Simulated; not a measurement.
AlN$_{2}$H$_{6}$F$_{3}$: nudged elastic band (part 2 of 2)

Continued. System: AlN$_{2}$H$_{6}$F$_{3}$. Method: RKS revPBE-D4/def2-SVP. It belongs to a series of runs on one base structure; here: band between the two ends.

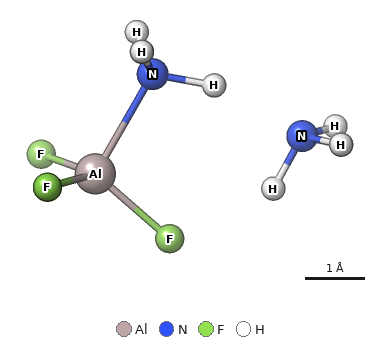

*The starting structure (ball-and-stick view, seen at a tilt). Sticks mark near contacts.*

The last band as extended XYZ, continued
```
12
Properties=species:S:1:pos:R:3:forces:R:3 image=5 energy=-17817.61594
Al   -0.1447   -1.6732    0.4792   -0.0240   0.0422  -0.0204
N    -1.0610   -0.1247   -0.3608   -0.0353  -0.0266  -0.0138
F    -0.1084   -2.8131   -0.7695    0.0278  -0.0109   0.0211
F    -1.1173   -2.0094    1.8210    0.0336  -0.0139   0.0104
H     1.5562    0.9350    0.3001    0.1622   0.2468  -0.0191
F     1.3766   -0.9840    0.8569   -0.0005  -0.0223   0.0054
H    -0.3564    0.6973   -0.3579    0.0330   0.0128   0.0248
N     1.0303    1.6973   -0.1501   -0.9372  -0.4495  -0.2002
H    -1.9036    0.1608    0.1552   -0.0363  -0.0277  -0.0080
H    -1.3407   -0.3170   -1.3317   -0.0407  -0.0250  -0.0035
H     1.3230    1.9586   -1.0916    0.3730   0.1811   0.2105
H     0.7458    2.4725    0.4493    0.4445   0.0933  -0.0073
12
Properties=species:S:1:pos:R:3:forces:R:3 image=6 energy=-17817.49349
Al   -0.1417   -1.6771    0.4807   -0.0287   0.0535  -0.0278
N    -1.0571   -0.1219   -0.3627   -0.0216  -0.0293  -0.0052
F    -0.1075   -2.8118   -0.7715    0.0224  -0.0118   0.0155
F    -1.1213   -2.0096    1.8173    0.0255  -0.0124   0.0116
H     1.5437    0.9187    0.3044    0.2230   0.1641   0.0340
F     1.3751   -0.9824    0.8582    0.0124  -0.0172   0.0095
H    -0.3595    0.6956   -0.3594    0.0646   0.0351   0.0283
N     1.0951    1.7297   -0.1333   -1.0175  -0.5230  -0.2172
H    -1.9013    0.1615    0.1526   -0.0222  -0.0174  -0.0068
H    -1.3358   -0.3159   -1.3339   -0.0264  -0.0139  -0.0017
H     1.2978    1.9472   -1.1041    0.3775   0.2031   0.1097
H     0.7124    2.4662    0.4517    0.3912   0.1693   0.0502
12
Properties=species:S:1:pos:R:3:forces:R:3 image=7 energy=-17817.38676
Al   -0.1416   -1.6808    0.4813   -0.0258   0.0428  -0.0195
N    -1.0541   -0.1190   -0.3659   -0.0111  -0.0229  -0.0024
F    -0.1083   -2.8104   -0.7743    0.0144  -0.0119   0.0065
F    -1.1294   -2.0093    1.8117    0.0164  -0.0084   0.0084
H     1.5282    0.9069    0.3075    0.1736   0.0510   0.0560
F     1.3709   -0.9828    0.8610    0.0195  -0.0091   0.0103
H    -0.3628    0.6936   -0.3615    0.0561   0.0348   0.0243
N     1.1642    1.7639   -0.1145   -0.7165  -0.3908  -0.1602
H    -1.9001    0.1636    0.1474   -0.0099  -0.0086  -0.0046
H    -1.3304   -0.3135   -1.3380   -0.0139  -0.0054  -0.0006
H     1.2772    1.9338   -1.1067    0.2660   0.1594   0.0079
H     0.6860    2.4541    0.4521    0.2314   0.1690   0.0740
12
Properties=species:S:1:pos:R:3:forces:R:3 image=8 energy=-17817.32562
Al   -0.1304   -1.6867    0.4778   -0.0148   0.0233  -0.0058
N    -1.0525   -0.1219   -0.3653   -0.0004  -0.0130  -0.0033
F    -0.0963   -2.8078   -0.7842    0.0060  -0.0099  -0.0015
F    -1.1190   -2.0201    1.8055    0.0072  -0.0037   0.0043
H     1.5071    0.9092    0.3043    0.0674  -0.0042   0.0343
F     1.3755   -0.9777    0.8557    0.0155  -0.0026   0.0070
H    -0.3719    0.6903   -0.3606    0.0240   0.0197   0.0180
N     1.2230    1.8066   -0.0959   -0.2853  -0.1740  -0.0733
H    -1.8997    0.1542    0.1502   -0.0013  -0.0010  -0.0018
H    -1.3288   -0.3153   -1.3379   -0.0054  -0.0003  -0.0007
H     1.2411    1.9293   -1.1023    0.1113   0.0787  -0.0196
H     0.6518    2.4398    0.4527    0.0759   0.0871   0.0425
12
Properties=species:S:1:pos:R:3:forces:R:3 image=9 energy=-17817.30911
Al   -0.1224   -1.6932    0.4715   -0.0070  -0.0057  -0.0037
N    -1.0523   -0.1227   -0.3638    0.0038  -0.0060  -0.0072
F    -0.0912   -2.8036   -0.7993   -0.0014  -0.0016  -0.0005
F    -1.1113   -2.0319    1.7965   -0.0018  -0.0003   0.0027
H     1.4881    0.9153    0.2998    0.0035   0.0067  -0.0058
F     1.3785   -0.9767    0.8472    0.0119   0.0043   0.0047
H    -0.3805    0.6884   -0.3585   -0.0051   0.0057   0.0127
N     1.2839    1.8477   -0.0763   -0.0165  -0.0174  -0.0008
H    -1.8993    0.1482    0.1550    0.0018   0.0035   0.0003
H    -1.3294   -0.3121   -1.3371   -0.0022   0.0004  -0.0012
H     1.2080    1.9230   -1.0887    0.0098   0.0101   0.0071
H     0.6277    2.4176    0.4538    0.0032   0.0003  -0.0084
12
Properties=species:S:1:pos:R:3:forces:R:3 image=10 energy=-17817.31029
Al   -0.1249   -1.6970    0.4874    0.0015   0.0036  -0.0010
N    -1.0612   -0.1202   -0.3402   -0.0222  -0.0223   0.0014
F    -0.0978   -2.7913   -0.7967    0.0004  -0.0063  -0.0013
F    -1.1222   -2.0422    1.8039   -0.0015  -0.0018   0.0038
H     1.5059    0.9391    0.2772    0.0015  -0.0067   0.0026
F     1.3704   -0.9752    0.8687   -0.0006   0.0047  -0.0033
H    -0.3932    0.6852   -0.3538    0.0195   0.0189   0.0018
N     1.3538    1.8811   -0.1063   -0.0058   0.0117  -0.0065
H    -1.8962    0.1573    0.1947   -0.0009   0.0015  -0.0007
H    -1.3581   -0.3132   -1.3070   -0.0006  -0.0002  -0.0033
H     1.1986    1.8774   -1.1167    0.0035  -0.0007   0.0056
H     0.6247    2.3990    0.3889    0.0052  -0.0023   0.0009
```

This output came from the following input.

The input
```yaml
crystal:
  periodic: [false, false, false]
  atoms:
    - { symbol: Al, position_ang: [-0.126888, -1.659846, 0.474709] }
    - { symbol: "N", position_ang: [-1.125119, -0.154234, -0.36336] }
    - { symbol: F, position_ang: [-0.069344, -2.809309, -0.763809] }
    - { symbol: F, position_ang: [-1.059397, -2.01969, 1.838195] }
    - { symbol: H, position_ang: [1.475322, 0.944354, 0.258989] }
    - { symbol: F, position_ang: [1.384337, -0.940767, 0.830888] }
    - { symbol: H, position_ang: [-0.4781, 0.704732, -0.397827] }
    - { symbol: "N", position_ang: [0.946797, 1.712648, -0.192195] }
    - { symbol: H, position_ang: [-1.970379, 0.086666, 0.171869] }
    - { symbol: H, position_ang: [-1.425856, -0.383829, -1.320321] }
    - { symbol: H, position_ang: [1.500362, 2.016996, -1.004061] }
    - { symbol: H, position_ang: [0.948066, 2.502282, 0.467023] }
basis:
  gaussian: { orbitals: def2-SVP }
hamiltonian:
  xc: revpbe
  dispersion: d4
neb:
  order_check: false
  images: 9
  f_tol: 0.05
  max_iterations: 60
  final_atoms:
    - { symbol: Al, position_ang: [-0.12489322, -1.69701212, 0.4874087] }
    - { symbol: "N", position_ang: [-1.06120718, -0.12021908, -0.34018575] }
    - { symbol: F, position_ang: [-0.09777434, -2.79130278, -0.79671197] }
    - { symbol: F, position_ang: [-1.12219434, -2.04217659, 1.80388535] }
    - { symbol: H, position_ang: [1.50585371, 0.93908114, 0.27721245] }
    - { symbol: F, position_ang: [1.37036164, -0.97522748, 0.86871592] }
    - { symbol: H, position_ang: [-0.39316134, 0.68518864, -0.35380374] }
    - { symbol: "N", position_ang: [1.35375481, 1.88110851, -0.106279] }
    - { symbol: H, position_ang: [-1.89615249, 0.15734269, 0.1946623] }
    - { symbol: H, position_ang: [-1.35810711, -0.31317546, -1.30701394] }
    - { symbol: H, position_ang: [1.19862584, 1.87740443, -1.11671922] }
    - { symbol: H, position_ang: [0.62469504, 2.3989911, 0.3889289] }
  initial_path:
    images:
      - { positions_ang: [[-0.126888, -1.659846, 0.474709], [-1.125119, -0.154234, -0.36336], [-0.069344, -2.809309, -0.763809], [-1.059397, -2.01969, 1.838195], [1.475322, 0.944354, 0.258989], [1.384337, -0.940767, 0.830888], [-0.4781, 0.704732, -0.397827], [0.946797, 1.712648, -0.192195], [-1.970379, 0.086666, 0.171869], [-1.425856, -0.383829, -1.320321], [1.500362, 2.016996, -1.004061], [0.948066, 2.502282, 0.467023]] }
      - { positions_ang: [[-0.14369057, -1.68396539, 0.47577458], [-1.1456012, -0.12483739, -0.37591702], [-0.02417367, -2.81964538, -0.75058739], [-1.02422954, -2.04806698, 1.85561192], [1.45875991, 0.85737176, 0.28380582], [1.4091128, -0.87434574, 0.83047234], [-0.43733707, 0.75173319, -0.39598965], [0.9328809, 1.68884781, -0.19286277], [-1.98340555, 0.13248105, 0.1553556], [-1.43951887, -0.33851216, -1.33440353], [1.47309133, 1.98159576, -1.01151123], [0.92391253, 2.47734647, 0.46035134]] }
      - { positions_ang: [[-0.16049313, -1.70808478, 0.47684016], [-1.1660834, -0.09544078, -0.38847404], [0.02099665, -2.82998176, -0.73736579], [-0.98906209, -2.07644397, 1.87302884], [1.44219782, 0.77038952, 0.30862263], [1.4338886, -0.80792447, 0.83005668], [-0.39657414, 0.79873438, -0.39415229], [0.91896479, 1.66504761, -0.19353054], [-1.99643209, 0.17829611, 0.1388422], [-1.45318174, -0.29319531, -1.34848607], [1.44582066, 1.94619551, -1.01896147], [0.89975906, 2.45241094, 0.45367968]] }
      - { positions_ang: [[-0.1772957, -1.73220417, 0.47790574], [-1.18656561, -0.06604417, -0.40103105], [0.06616698, -2.84031814, -0.72414418], [-0.95389463, -2.10482095, 1.89044576], [1.42563573, 0.68340728, 0.33343945], [1.45866441, -0.74150321, 0.82964102], [-0.35581121, 0.84573556, -0.39231494], [0.90504869, 1.64124742, -0.19419831], [-2.00945864, 0.22411116, 0.1223288], [-1.46684461, -0.24787847, -1.3625686], [1.41854999, 1.91079527, -1.0264117], [0.87560559, 2.42747541, 0.44700802]] }
      - { positions_ang: [[-0.19409826, -1.75632356, 0.47897131], [-1.20704781, -0.03664757, -0.41358807], [0.11133731, -2.85065451, -0.71092257], [-0.91872717, -2.13319793, 1.90786268], [1.40907365, 0.59642504, 0.35825627], [1.48344021, -0.67508194, 0.82922536], [-0.31504828, 0.89273675, -0.39047758], [0.89113258, 1.61744723, -0.19486608], [-2.02248518, 0.26992621, 0.1058154], [-1.48050748, -0.20256162, -1.37665114], [1.39127932, 1.87539503, -1.03386194], [0.85145212, 2.40253988, 0.44033636]] }
      - { positions_ang: [[-0.21090083, -1.78044295, 0.48003689], [-1.22753001, -0.00725096, -0.42614509], [0.15650764, -2.86099089, -0.69770097], [-0.88355972, -2.16157491, 1.9252796], [1.39251156, 0.5094428, 0.38307308], [1.50821601, -0.60866068, 0.8288097], [-0.27428535, 0.93973794, -0.38864023], [0.87721648, 1.59364704, -0.19553385], [-2.03551173, 0.31574126, 0.089302], [-1.49417035, -0.15724478, -1.39073367], [1.36400865, 1.83999478, -1.04131217], [0.82729865, 2.37760434, 0.4336647]] }
      - { positions_ang: [[-0.19369931, -1.76375678, 0.48151125], [-1.19426544, -0.02984458, -0.40895322], [0.10565124, -2.84705327, -0.71750317], [-0.93128664, -2.13769525, 1.90100075], [1.41517999, 0.59537047, 0.36190096], [1.48064514, -0.68197404, 0.83679094], [-0.29806055, 0.88882808, -0.38167293], [0.97252414, 1.65113933, -0.17768288], [-2.00763988, 0.28406155, 0.11037406], [-1.4669577, -0.18843092, -1.37398972], [1.33093209, 1.84747671, -1.05639358], [0.78677793, 2.3818817, 0.42471754]] }
      - { positions_ang: [[-0.17649778, -1.74707062, 0.48298561], [-1.16100088, -0.05243821, -0.39176135], [0.05479485, -2.83311565, -0.73730537], [-0.97901357, -2.11381558, 1.8767219], [1.43784842, 0.68129814, 0.34072883], [1.45307426, -0.7552874, 0.84477219], [-0.32183575, 0.83791822, -0.37470563], [1.06783181, 1.70863163, -0.15983191], [-1.97976803, 0.25238183, 0.13144612], [-1.43974506, -0.21961705, -1.35724578], [1.29785552, 1.85495864, -1.07147499], [0.74625721, 2.38615905, 0.41577038]] }
      - { positions_ang: [[-0.15929626, -1.73038445, 0.48445997], [-1.12773631, -0.07503183, -0.37456949], [0.00393845, -2.81917802, -0.75710757], [-1.02674049, -2.08993592, 1.85244305], [1.46051685, 0.7672258, 0.31955671], [1.42550339, -0.82860076, 0.85275343], [-0.34561094, 0.78700836, -0.36773834], [1.16313947, 1.76612392, -0.14198094], [-1.95189618, 0.22070212, 0.15251818], [-1.41253241, -0.25080319, -1.34050183], [1.26477896, 1.86244057, -1.0865564], [0.70573648, 2.3904364, 0.40682322]] }
      - { positions_ang: [[-0.14209474, -1.71369829, 0.48593433], [-1.09447175, -0.09762546, -0.35737762], [-0.04691794, -2.8052404, -0.77690977], [-1.07446742, -2.06605625, 1.8281642], [1.48318528, 0.85315347, 0.29838458], [1.39793252, -0.90191412, 0.86073468], [-0.36938614, 0.7360985, -0.36077104], [1.25844714, 1.82361622, -0.12412997], [-1.92402434, 0.1890224, 0.17359024], [-1.38531976, -0.28198932, -1.32375788], [1.2317024, 1.8699225, -1.10163781], [0.66521576, 2.39471375, 0.39787606]] }
      - { positions_ang: [[-0.12489322, -1.69701212, 0.4874087], [-1.06120718, -0.12021908, -0.34018575], [-0.09777434, -2.79130278, -0.79671197], [-1.12219434, -2.04217659, 1.80388535], [1.50585371, 0.93908114, 0.27721245], [1.37036164, -0.97522748, 0.86871592], [-0.39316134, 0.68518864, -0.35380374], [1.35375481, 1.88110851, -0.106279], [-1.89615249, 0.15734269, 0.1946623], [-1.35810711, -0.31317546, -1.30701394], [1.19862584, 1.87740443, -1.11671922], [0.62469504, 2.3989911, 0.3889289]] }
```

Launched with:
```bash
dft run input.yaml --threads 2 --pin off --max-ram 3072MiB --backend cpu --events-out ev --progress --plain --runs-dir out
```

Results in brief

- outcome: converged
- highest image above the start: 0.469 eV
- highest image above the end: 0.001 eV
- hardware: 2 threads of Arm Neoverse V2, 24 GiB of memory available, shared host
- wall time: 14 min (CPU time 27 min)
- peak memory: 0.14 GiB

Whether the highest image is a saddle point, and of what order, was not checked.
